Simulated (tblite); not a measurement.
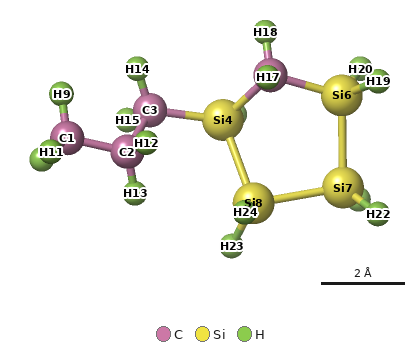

The input geometry (ball-and-stick view, seen at a tilt; atoms are numbered from 1 in the order of the input).

Geometry relaxation of C4H16Si4 (part 1 of 4)

System: C4H16Si4.
Method: GFN2-xTB geometry optimisation, gas phase (tblite 0.8.0).

It belongs to a series of runs on one base structure; here: H on Si replaced by nPr.

Input file:
```
{"job": {"kind": "relax", "xc": "GFN2-xTB", "basis": "xTB"}, "charge": 0, "multiplicity": 1}
C     -3.705800    -0.354700    -0.109200
C     -2.222800    -0.480700    -0.374500
C     -1.566800     0.775300     0.215800
Si     0.245600     0.812900    -0.010100
C      1.244700     0.231100     1.434200
Si     3.036400     0.263800     0.932500
Si     3.145400    -0.397000    -1.218800
Si     0.950800    -0.617900    -1.598700
H     -3.848100     0.229900     0.810300
H     -4.208600     0.225900    -0.920800
H     -4.228200    -1.344200    -0.073000
H     -1.905200    -1.369100     0.235300
H     -1.977600    -0.589700    -1.422100
H     -1.939600     0.920100     1.240900
H     -1.993500     1.615300    -0.399300
H      0.714000     2.144500    -0.405000
H      1.031800    -0.786900     1.790900
H      1.129800     0.910000     2.284500
H      3.763100    -0.718200     1.728700
H      3.632400     1.611200     1.099600
H      3.706300     0.730900    -1.976100
H      3.874700    -1.633300    -1.388400
H      0.555700    -0.166600    -2.920200
H      0.553600    -1.993000    -1.282200
```

The first line tells a small driver script what to run in tblite; the rest is the geometry in Å.

Command:
```bash
OMP_NUM_THREADS=1 python <driver script> task.json out
```

Output:
```
step      E/eV     max force
  0    -640.80986    2.223
  1    -641.03191    0.823
  2    -641.12780    0.566
  3    -641.22967    0.606
  4    -641.30980    0.662
  5    -641.37446    0.505
  6    -641.42536    0.438
  7    -641.46627    0.433
  8    -641.49978    0.376
  9    -641.53186    0.348
 10    -641.55717    0.405
 11    -641.57252    0.302
 12    -641.58231    0.259
 13    -641.58996    0.184
 14    -641.59601    0.167
 15    -641.60072    0.137
 16    -641.60486    0.160
 17    -641.60957    0.167
 18    -641.61516    0.184
 19    -641.62044    0.157
 20    -641.62416    0.115
 21    -641.62690    0.103
 22    -641.62985    0.122
 23    -641.63348    0.167
 24    -641.63759    0.205
 25    -641.64138    0.156
 26    -641.64444    0.107
 27    -641.64720    0.120
 28    -641.65014    0.124
 29    -641.65319    0.137
 30    -641.65605    0.103
 31    -641.65856    0.109
 32    -641.66085    0.115
 33    -641.66298    0.107
 34    -641.66474    0.098
 35    -641.66617    0.097
 36    -641.66757    0.098
 37    -641.66913    0.097
 38    -641.67092    0.094
 39    -641.67282    0.085
 40    -641.67453    0.082
 41    -641.67594    0.074
 42    -641.67716    0.091
 43    -641.67834    0.090
 44    -641.67952    0.086
 45    -641.68069    0.068
 46    -641.68182    0.061
 47    -641.68286    0.069
 48    -641.68371    0.065
 49    -641.68431    0.079
 50    -641.68477    0.054
 51    -641.68518    0.046
 52    -641.68567    0.057
 53    -641.68610    0.054
 54    -641.68662    0.046
 55    -641.68718    0.049
 56    -641.68784    0.059
 57    -641.68853    0.072
 58    -641.68928    0.062
 59    -641.69021    0.068
 60    -641.69147    0.088
 61    -641.69309    0.111
 62    -641.69468    0.119
 63    -641.69593    0.090
 64    -641.69709    0.071
 65    -641.69853    0.085
 66    -641.70031    0.128
 67    -641.70215    0.133
 68    -641.70372    0.094
 69    -641.70504    0.075
 70    -641.70634    0.082
 71    -641.70787    0.082
 72    -641.70949    0.087
 73    -641.71087    0.079
 74    -641.71163    0.123
 75    -641.71307    0.085
 76    -641.71403    0.046
 77    -641.71486    0.056
 78    -641.71559    0.083
 79    -641.71653    0.100
 80    -641.71761    0.096
 81    -641.71880    0.072
 82    -641.71997    0.074
 83    -641.72106    0.072
 84    -641.72200    0.060
 85    -641.72278    0.059
 86    -641.72349    0.059
 87    -641.72420    0.056
 88    -641.72500    0.056
 89    -641.72587    0.062
 90    -641.72632    0.102
 91    -641.72747    0.062
 92    -641.72827    0.043
 93    -641.72947    0.050
 94    -641.73008    0.055
 95    -641.73091    0.057
 96    -641.73167    0.051
 97    -641.73241    0.051
 98    -641.73298    0.051
 99    -641.73353    0.046
100    -641.73393    0.043
101    -641.73419    0.038
102    -641.73442    0.035
103    -641.73475    0.036
104    -641.73516    0.042
105    -641.73560    0.050
106    -641.73602    0.066
107    -641.73644    0.063
108    -641.73686    0.047
109    -641.73728    0.035
110    -641.73772    0.043
111    -641.73821    0.060
112    -641.73874    0.057
113    -641.73920    0.034
114    -641.73954    0.031
115    -641.73981    0.034
116    -641.74006    0.039
117    -641.74029    0.034
118    -641.74050    0.028
119    -641.74069    0.026
120    -641.74090    0.030
121    -641.74111    0.035
122    -641.74131    0.033
123    -641.74149    0.029
124    -641.74167    0.033
125    -641.74188    0.033
126    -641.74206    0.026
127    -641.74218    0.022
128    -641.74228    0.024
129    -641.74241    0.029
130    -641.74258    0.032
131    -641.74279    0.030
132    -641.74297    0.025
133    -641.74310    0.021
134    -641.74323    0.029
135    -641.74338    0.030
136    -641.74357    0.024
137    -641.74375    0.028
138    -641.74391    0.027
139    -641.74408    0.035
140    -641.74428    0.037
141    -641.74447    0.032
142    -641.74462    0.031
143    -641.74474    0.025
144    -641.74488    0.028
145    -641.74509    0.032
146    -641.74541    0.044
147    -641.74580    0.043
148    -641.74613    0.037
149    -641.74640    0.034
150    -641.74660    0.034
151    -641.74680    0.030
152    -641.74699    0.025
153    -641.74718    0.025
154    -641.74739    0.031
155    -641.74761    0.034
156    -641.74783    0.036
157    -641.74802    0.030
158    -641.74822    0.031
159    -641.74843    0.033
160    -641.74861    0.037
161    -641.74877    0.034
162    -641.74892    0.029
163    -641.74909    0.041
164    -641.74928    0.039
165    -641.74949    0.039
166    -641.74968    0.038
167    -641.74990    0.036
168    -641.75012    0.044
169    -641.75030    0.034
170    -641.75043    0.028
171    -641.75052    0.025
172    -641.75061    0.020
173    -641.75071    0.022
174    -641.75079    0.020
175    -641.75084    0.027
176    -641.75090    0.021
177    -641.75096    0.015
178    -641.75103    0.013
179    -641.75108    0.016
180    -641.75114    0.015
181    -641.75120    0.015
182    -641.75126    0.016
183    -641.75131    0.015
184    -641.75137    0.013
185    -641.75142    0.012
186    -641.75144    0.009
```

Trajectory as extended XYZ (Å, eV, eV/Å), 34 of the 187 frames kept, from step=0 to step=186:
```
24
Properties=species:S:1:pos:R:3:forces:R:3 step=0 energy=-640.80986
C    -3.7058   -0.3547   -0.1092   -1.4190   0.0510  -0.9090
C    -2.2228   -0.4807   -0.3745    0.0820  -0.4310   1.8120
C    -1.5668    0.7753    0.2158   -1.9930   0.7200  -0.6720
Si    0.2456    0.8129   -0.0101    0.3920   0.3670  -0.4600
C     1.2447    0.2311    1.4342    0.1340  -0.0130   1.4420
Si    3.0364    0.2638    0.9325    1.4930   0.3100   0.4090
Si    3.1454   -0.3970   -1.2188    0.8060   0.2180  -0.4950
Si    0.9508   -0.6179   -1.5987   -0.5480  -0.5500  -0.8150
H    -3.8481    0.2299    0.8103   -0.2510  -0.6120  -0.1910
H    -4.2086    0.2259   -0.9208    0.3440  -0.3470   0.5220
H    -4.2282   -1.3442   -0.0730    0.4490   0.8620   0.1780
H    -1.9052   -1.3691    0.2353    0.1910   0.5540  -0.8080
H    -1.9776   -0.5897   -1.4221    0.0200  -0.2040  -0.0460
H    -1.9396    0.9201    1.2409    0.3190  -0.0200  -0.2960
H    -1.9935    1.6153   -0.3993    0.2840  -0.4290   0.6700
H     0.7140    2.1445   -0.4050   -0.0380   0.3150   0.1590
H     1.0318   -0.7869    1.7909   -0.2790   0.3890  -0.1530
H     1.1298    0.9100    2.2845   -0.1580  -0.2410   0.0680
H     3.7631   -0.7182    1.7287    0.1340   0.0580   0.3920
H     3.6324    1.6112    1.0996   -0.1710  -0.2700   0.1870
H     3.7063    0.7309   -1.9761    0.1790  -0.2760  -0.1610
H     3.8747   -1.6333   -1.3884    0.4140  -0.1590  -0.2200
H     0.5557   -0.1666   -2.9202   -0.2180  -0.2430  -0.3270
H     0.5536   -1.9930   -1.2822   -0.1670  -0.0520  -0.2850
24
Properties=species:S:1:pos:R:3:forces:R:3 step=6 energy=-641.42536
C    -3.7729   -0.3569   -0.1343   -0.1170  -0.1090   0.1160
C    -2.2695   -0.4690   -0.3143    0.2140   0.0350   0.0690
C    -1.6204    0.8138    0.1895   -0.0100   0.1710   0.0420
Si    0.2636    0.8208   -0.0275    0.1250   0.1210  -0.0760
C     1.3065    0.2742    1.4908   -0.2520   0.0160  -0.0760
Si    3.1629    0.2468    0.9772   -0.2190   0.0140   0.1370
Si    3.2054   -0.4068   -1.2533    0.0460  -0.0240   0.0430
Si    0.9449   -0.6539   -1.6885    0.0360   0.1240   0.0370
H    -3.9589    0.1413    0.8129   -0.1910   0.1210   0.0330
H    -4.2156    0.2330   -0.9424    0.0260  -0.1870   0.2270
H    -4.2495   -1.3293   -0.0636   -0.0890  -0.0850  -0.2930
H    -1.8514   -1.3415    0.1957   -0.1880   0.1110   0.3170
H    -2.0080   -0.6239   -1.3535   -0.0770   0.0770  -0.4240
H    -1.9045    0.9485    1.2343    0.0480   0.0730   0.0190
H    -2.0502    1.6594   -0.3636    0.0750  -0.1610   0.1290
H     0.6946    2.2090   -0.3600   -0.1230  -0.1340   0.1240
H     0.9783   -0.7318    1.7811    0.1540   0.1230  -0.0760
H     1.1007    0.8991    2.3692    0.2240  -0.0660  -0.2640
H     3.8357   -0.7225    1.8561    0.0750   0.2010   0.1000
H     3.6441    1.6292    1.1694    0.0710  -0.2240   0.1250
H     3.7827    0.6946   -2.0549    0.0670  -0.2990   0.0010
H     3.9790   -1.6448   -1.4504    0.1170   0.1870  -0.1170
H     0.4897   -0.2371   -3.0287   -0.0100  -0.2830   0.1060
H     0.5009   -2.0324   -1.3667   -0.0020   0.1990  -0.2990
24
Properties=species:S:1:pos:R:3:forces:R:3 step=11 energy=-641.57252
C    -3.7948   -0.3797   -0.1136   -0.0140   0.0530  -0.0600
C    -2.2790   -0.4540   -0.3006   -0.1250   0.0170   0.0590
C    -1.6219    0.8312    0.1948    0.0050  -0.0540   0.0330
Si    0.2654    0.8369   -0.0522   -0.1110  -0.0280   0.0360
C     1.3001    0.2926    1.4682    0.0450  -0.0980  -0.0920
Si    3.1635    0.2296    1.0141    0.0080  -0.0740  -0.1770
Si    3.2326   -0.4222   -1.2383   -0.0300  -0.0630   0.1020
Si    0.9634   -0.6334   -1.7125    0.1060   0.0710   0.0420
H    -4.0503    0.1184    0.8201    0.0630  -0.1280   0.0710
H    -4.2264    0.2055   -0.9143   -0.1250   0.1780  -0.1690
H    -4.2745   -1.3534   -0.1290    0.0970  -0.1240   0.0130
H    -1.8719   -1.3001    0.2562   -0.0290  -0.0350   0.0050
H    -2.0489   -0.6117   -1.3658   -0.0330   0.0240   0.2990
H    -1.8766    0.9788    1.2450    0.0000  -0.0490   0.0450
H    -2.0648    1.6698   -0.3373    0.0080   0.1050  -0.0940
H     0.6623    2.2307   -0.3131   -0.0010   0.1230  -0.0160
H     0.9821   -0.7069    1.7608   -0.0290  -0.1280  -0.0100
H     1.1379    0.9050    2.3544    0.0010   0.1200  -0.1240
H     3.8804   -0.6654    1.9376   -0.0560   0.0680   0.0280
H     3.6741    1.5847    1.2367    0.0900   0.0350   0.0470
H     3.8395    0.6076   -2.0921    0.0470   0.0230   0.0120
H     4.0596   -1.6050   -1.5076    0.0360  -0.0230   0.0260
H     0.4594   -0.3382   -3.0560    0.0430   0.0290  -0.0720
H     0.4771   -2.0011   -1.4809    0.0020  -0.0440  -0.0030
24
Properties=species:S:1:pos:R:3:forces:R:3 step=17 energy=-641.60957
C    -3.8204   -0.3771   -0.1222    0.1150  -0.0220   0.0570
C    -2.2991   -0.4420   -0.2725   -0.0560  -0.0200  -0.0590
C    -1.6305    0.8429    0.2090   -0.0420  -0.1050   0.0000
Si    0.2555    0.8452   -0.0590   -0.0850  -0.0620  -0.0980
C     1.3011    0.2735    1.4358    0.0870   0.0190  -0.0310
Si    3.1687    0.2246    0.9986    0.0870  -0.0070   0.0030
Si    3.2465   -0.4410   -1.2362    0.0000   0.0050  -0.0100
Si    0.9765   -0.6193   -1.7199   -0.0180  -0.0360  -0.0430
H    -4.0700    0.0749    0.8376   -0.0890  -0.0560  -0.0540
H    -4.2556    0.2286   -0.9193    0.0210  -0.0630   0.1530
H    -4.2542   -1.3764   -0.1564   -0.0160   0.1060  -0.0710
H    -1.9031   -1.2954    0.2873   -0.0630   0.0880   0.0280
H    -2.0576   -0.6099   -1.3260    0.0430  -0.0130   0.0380
H    -1.8761    0.9830    1.2630   -0.0120   0.0800  -0.0110
H    -2.0616    1.6823   -0.3397   -0.0190   0.0030   0.0700
H     0.6432    2.2504   -0.3013   -0.0080   0.0330  -0.0050
H     0.9815   -0.7209    1.7517   -0.0080   0.0140  -0.0190
H     1.1523    0.9238    2.2946   -0.0350   0.0190   0.0410
H     3.8710   -0.6339    1.9658   -0.0500  -0.0240   0.0000
H     3.7047    1.5698    1.2597   -0.0110  -0.0120  -0.0420
H     3.8641    0.5871   -2.0858    0.0340   0.0430   0.0100
H     4.0909   -1.6085   -1.5075    0.0210  -0.0780   0.0420
H     0.4794   -0.3496   -3.0746    0.0750   0.0730  -0.0360
H     0.4810   -1.9924   -1.5083    0.0310   0.0160   0.0360
24
Properties=species:S:1:pos:R:3:forces:R:3 step=23 energy=-641.63348
C    -3.8338   -0.3846   -0.1134   -0.1120  -0.0100  -0.0300
C    -2.3181   -0.4369   -0.2497    0.0190  -0.0090   0.0860
C    -1.6440    0.8437    0.2219   -0.0100   0.1100   0.0030
Si    0.2379    0.8386   -0.0868    0.1200   0.0700   0.0070
C     1.3148    0.2774    1.3962   -0.0530   0.0330   0.0350
Si    3.1904    0.2150    0.9819   -0.0670   0.0740   0.1340
Si    3.2676   -0.4596   -1.2429    0.0450   0.0330  -0.0600
Si    0.9948   -0.6150   -1.7459   -0.0240  -0.0060  -0.0170
H    -4.1207    0.0160    0.8569    0.0220  -0.0520   0.0370
H    -4.2764    0.2481   -0.8788    0.0290   0.0650  -0.0200
H    -4.2569   -1.3814   -0.2139   -0.0440  -0.0070  -0.0140
H    -1.9434   -1.2757    0.3389    0.0600  -0.0450   0.0320
H    -2.0476   -0.6206   -1.2919   -0.0430  -0.0470  -0.0210
H    -1.8796    1.0112    1.2737    0.0310  -0.0480   0.0450
H    -2.0744    1.6910   -0.3149   -0.0360  -0.0130  -0.0550
H     0.6135    2.2601   -0.2968   -0.0350  -0.0730  -0.0400
H     0.9888   -0.7127    1.7260    0.0340   0.0450  -0.0380
H     1.1532    0.9377    2.2485    0.0260  -0.0300  -0.0040
H     3.8439   -0.6318    1.9933   -0.0130  -0.0360  -0.0410
H     3.7297    1.5599    1.2528   -0.0160  -0.0540  -0.0680
H     3.9007    0.5847   -2.0713    0.0090  -0.0690   0.0300
H     4.1141   -1.6387   -1.4826   -0.0290   0.0080   0.0090
H     0.5374   -0.3196   -3.1131    0.0630  -0.0040   0.0370
H     0.4964   -1.9870   -1.5135    0.0250   0.0640  -0.0480
24
Properties=species:S:1:pos:R:3:forces:R:3 step=28 energy=-641.65014
C    -3.8575   -0.3940   -0.1065    0.0830   0.0230   0.0380
C    -2.3341   -0.4397   -0.2144    0.0230  -0.0070  -0.0400
C    -1.6556    0.8545    0.2284    0.0300  -0.0710   0.0010
Si    0.2334    0.8429   -0.1086   -0.0940   0.0120   0.0390
C     1.3138    0.2988    1.3771   -0.0300  -0.0170  -0.0070
Si    3.1852    0.2130    0.9895    0.0290  -0.0360  -0.1150
Si    3.2882   -0.4648   -1.2383   -0.0290  -0.0280   0.0700
Si    1.0192   -0.6021   -1.7640    0.0330   0.0760   0.0550
H    -4.1570   -0.0506    0.8814   -0.0170  -0.0200   0.0230
H    -4.2767    0.2862   -0.8459    0.0350   0.0160   0.0330
H    -4.2828   -1.3827   -0.2714    0.0120   0.0360  -0.0130
H    -1.9506   -1.2651    0.3916   -0.0400   0.0040   0.0000
H    -2.0605   -0.6440   -1.2534   -0.0140  -0.0460   0.0030
H    -1.8637    1.0206    1.2880    0.0070   0.0130  -0.0340
H    -2.1009    1.6940   -0.3114    0.0070  -0.0550   0.0150
H     0.5845    2.2598   -0.3178    0.0240   0.0860  -0.0730
H     1.0026   -0.6978    1.6903   -0.0780  -0.0280   0.0580
H     1.1562    0.9493    2.2347   -0.0500   0.0020   0.0340
H     3.8167   -0.6496    1.9985    0.0030  -0.0170  -0.0030
H     3.7457    1.5457    1.2199    0.0460   0.0860   0.0220
H     3.9429    0.5633   -2.0582    0.0520  -0.0020  -0.0260
H     4.1172   -1.6585   -1.4594   -0.0190   0.0000  -0.0040
H     0.6077   -0.2937   -3.1376    0.0070   0.0020  -0.0220
H     0.5144   -1.9656   -1.5379   -0.0200  -0.0320  -0.0540
```

Time and hardware: the GFN2-xTB geometry optimisation behind this (24 atoms in its input) needed 2.7 s (wall time) on one thread of Arm Neoverse V1, with a peak memory of 0.18 GiB. The host was shared with other jobs, which can slow a run.
